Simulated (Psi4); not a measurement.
# C2H4BrCl (SMILES CC(Cl)Br) at B2PLYP/cc-pVDZ (density fitting for correlation)

Aim: the vertical ionisation energy of C2H4BrCl at B2PLYP/cc-pVDZ (density fitting for correlation), from 2 runs. The job is set up through a Python script.

The results are computed with Psi4 1.11.

4 further runs of the same task are left out: 3 that didn't finish, 1 set aside as unsound or not needed.

### Step 1. The molecule

C2H4BrCl: 8 atoms, total charge 0, spin state singlet. SMILES: `CC(Cl)Br`. Geometry: relaxed at PBE0-D4/def2-TZVP.

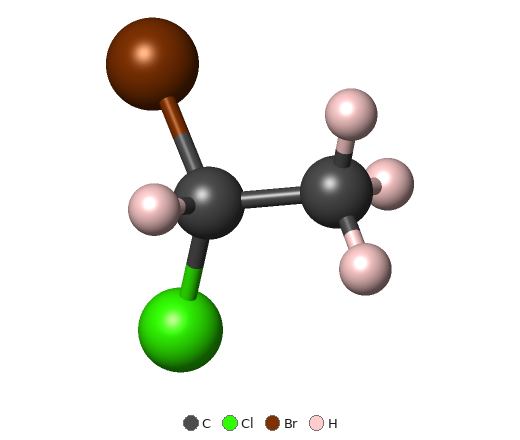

The structure, seen from a chosen angle (carbon dark grey, chlorine green, bromine brown, hydrogen pink).

### Step 2. A single-point energy at B2PLYP/cc-pVDZ (density fitting for correlation)

Input file c2h4brcl.xyz:

```xyz
8
C2H4BrCl
C      0.165300     0.812500     0.022800
C     -0.091600    -0.665200     0.116100
Cl     1.308100    -1.595600    -0.439400
Br    -1.682700    -1.150500    -0.897800
H      0.352400     1.105700    -1.010200
H     -0.699500     1.363100     0.396600
H      1.039500     1.067300     0.626000
H     -0.299600    -0.994300     1.130100
```

Input file run.py:

```python
import psi4

psi4.set_memory('1600 MB')
psi4.set_num_threads(1)
psi4.set_output_file('c2h4brcl.out', False)

with open('c2h4brcl.xyz') as f:
    atoms = ''.join(f.readlines()[2:])
molecule = psi4.geometry('0 1\n' + atoms + 'symmetry c1\nno_reorient\nno_com')

options = {'basis': 'cc-pVDZ', 'reference': 'rks', 'puream': True, 'e_convergence': 1e-09, 'd_convergence': 1e-08, 'scf_type': 'pk', 'dft_radial_points': 99, 'dft_spherical_points': 590, 'num_frozen_docc': 16}
psi4.set_options(options)

e, wfn = psi4.energy("b2plyp", return_wfn=True)
print('E =', round(e, 9))
```

Started as:

```bash
$ python run.py
```

c2h4brcl.out, shortened:

```text
[...]
  Running in c1 symmetry.
[...]
  Nuclear repulsion =  318.354949500093767
[...]
  Multiplicity = 1
[...]
  Nalpha       = 34
  Nbeta        = 34
[...]
    Number of basis functions: 93
[...]
   @RKS iter   1: -3111.92138253764506   -1.55699e+00   7.07202e-03 DIIS/ADIIS
[...]
   @RKS iter  11: -3112.10136584365409   -1.31877e-11   7.87396e-09 DIIS
[...]
    Orbital Energies [Eh]
    ---------------------
    Doubly Occupied:
       1A   -485.886722     2A   -102.922379     3A    -63.638649
       4A    -57.263296     5A    -57.260696     6A    -57.260657
       7A    -10.747120     8A    -10.647652     9A     -9.920202
      10A     -9.183992    11A     -7.560033    12A     -7.552726
      13A     -7.552545    14A     -6.924008    15A     -6.912659
      16A     -6.912496    17A     -2.879462    18A     -2.875548
      19A     -2.875409    20A     -2.865020    21A     -2.865018
      22A     -1.014029    23A     -0.899176    24A     -0.847864
      25A     -0.704292    26A     -0.561333    27A     -0.530623
      28A     -0.502665    29A     -0.457298    30A     -0.440518
      31A     -0.373085    32A     -0.369762    33A     -0.338864
      34A     -0.335372
[...]
  @RKS Final Energy: -3112.10136584365409
   => Energetics <=
    Nuclear Repulsion Energy =            318.3549495000937668
    One-Electron Energy =               -4956.7642387767264154
    Two-Electron Energy =                1589.0674509362356730
    DFT Exchange-Correlation Energy =     -62.7595275032571749
    Empirical Dispersion Energy =           0.0000000000000000
    VV10 Nonlocal Energy =                  0.0000000000000000
    Total Energy =                      -3112.1013658436545484
[...]
 Multipole Moments:
 ------------------------------------------------------------------------------------
     Multipole            Electronic (a.u.)      Nuclear  (a.u.)        Total (a.u.)
 ------------------------------------------------------------------------------------
 L = 1.  Multiply by 2.5417464519 to convert [e a0] to [Debye]
 Dipole X            :         67.7407551          -67.6933913            0.0473638
 Dipole Y            :        121.5028422         -120.8803000            0.6225422
 Dipole Z            :         70.2904846          -69.7628304            0.5276542
 Magnitude           :                                                    0.8174479
[...]
```

On the terminal:

```text
E = -3112.284548324
```

It took 27 s on 1 thread of Intel Xeon 6975P-C (Granite Rapids), shared host; peak memory 1.1 GiB.

### Step 3. The doublet cation at the same level

c2h4brcl.xyz is that of step 2.

Input file c2h4brcl.py:

```python
import psi4

psi4.set_memory('1600 MB')
psi4.set_num_threads(1)
psi4.core.set_output_file('output.dat', False)

with open('c2h4brcl.xyz') as f:
    atoms = ''.join(f.readlines()[2:])
geom = psi4.geometry('1 2\n' + atoms + 'symmetry c1\nno_reorient\nno_com')

options = {'basis': 'cc-pVDZ', 'reference': 'uks', 'puream': True, 'e_convergence': 1e-09, 'd_convergence': 1e-08, 'scf_type': 'pk', 'dft_radial_points': 99, 'dft_spherical_points': 590, 'num_frozen_docc': 16, 'maxiter': 200}
psi4.set_options(options)

e = psi4.energy("b2plyp", molecule=geom)
print(f'total energy {e:.8f} hartree = {e * 27.211386:.5f} eV')
```

Started as:

```bash
$ python c2h4brcl.py
```

output.dat, shortened:

```text
[...]
  Running in c1 symmetry.
[...]
  Nuclear repulsion =  318.354949500093767
[...]
  Multiplicity = 2
[...]
  Nalpha       = 34
  Nbeta        = 33
[...]
    Number of basis functions: 93
[...]
   @UKS iter   1: -3111.52292525951179   -1.15854e+00   7.10283e-03 ADIIS/DIIS
[...]
   @UKS iter  31: -3111.72279290953156   -2.15095e-10   9.78701e-09 DIIS
[...]
   @S^2 Observed:                7.566216670E-01
[...]
    Orbital Energies [Eh]
    ---------------------
    Alpha Occupied:
       1A   -486.217153     2A   -103.156488     3A    -63.967208
       4A    -57.594830     5A    -57.590024     6A    -57.587715
       7A    -10.971595     8A    -10.833063     9A    -10.152364
      10A     -9.513777    11A     -7.793292    12A     -7.786888
      13A     -7.783008    14A     -7.257739    15A     -7.245809
      16A     -7.235692    17A     -3.210529    18A     -3.209460
      19A     -3.200252    20A     -3.193197    21A     -3.191781
      22A     -1.258629    23A     -1.179176    24A     -1.067588
      25A     -0.922175    26A     -0.780095    27A     -0.752264
      28A     -0.728299    29A     -0.671183    30A     -0.656667
      31A     -0.641343    32A     -0.624204    33A     -0.597448
      34A     -0.580681
[...]
  @UKS Final Energy: -3111.72279290953156
   => Energetics <=
    Nuclear Repulsion Energy =            318.3549495000937668
    One-Electron Energy =               -4938.4826917282025533
    Two-Electron Energy =                1571.0010403185851828
    DFT Exchange-Correlation Energy =     -62.5960910000077675
    Empirical Dispersion Energy =           0.0000000000000000
    VV10 Nonlocal Energy =                  0.0000000000000000
    Total Energy =                      -3111.7227929095315631
[...]
 Multipole Moments:
 ------------------------------------------------------------------------------------
     Multipole            Electronic (a.u.)      Nuclear  (a.u.)        Total (a.u.)
 ------------------------------------------------------------------------------------
 L = 1.  Multiply by 2.5417464519 to convert [e a0] to [Debye]
 Dipole X            :         66.3352639          -67.6933913           -1.3581274
 Dipole Y            :        119.6459841         -120.8803000           -1.2343159
 Dipole Z            :         69.1696080          -69.7628304           -0.5932224
 Magnitude           :                                                    1.9287194
[...]
```

On the terminal:

```text
total energy -3111.90151113 hartree = -84679.15321 eV
```

It took 61 s on 1 thread of Intel Xeon 6975P-C (Granite Rapids), shared host; peak memory 1.1 GiB.

### Step 4. Results

At B2PLYP/cc-pVDZ (density fitting for correlation), 16 core orbitals frozen:

| quantity | value |
| --- | --- |
| singlet C2H4BrCl: total energy | -3112.28455 Eh |
| singlet C2H4BrCl: HOMO energy (SCF part's orbitals) | -9.13 eV |
| singlet C2H4BrCl: LUMO energy (SCF part's orbitals) | 1.14 eV |
| singlet C2H4BrCl: HOMO–LUMO gap (SCF part's orbitals) | 10.26 eV |
| doublet cation: total energy | -3111.90151 Eh |
| doublet cation: HOMO energy (SCF part's orbitals) (highest over α and β) | -15.63 eV |
| doublet cation: LUMO energy (SCF part's orbitals) (lowest over α and β) | -11.47 eV |
| doublet cation: ⟨S²⟩ | 0.757 |
| vertical ionisation energy (to the doublet cation) | 10.423 eV |

**Reading.** Removing an electron at fixed nuclei costs 10.42 eV (1006 kJ/mol). The negative HOMO energy of the first species, 9.13 eV, lies 1.30 eV below that difference.
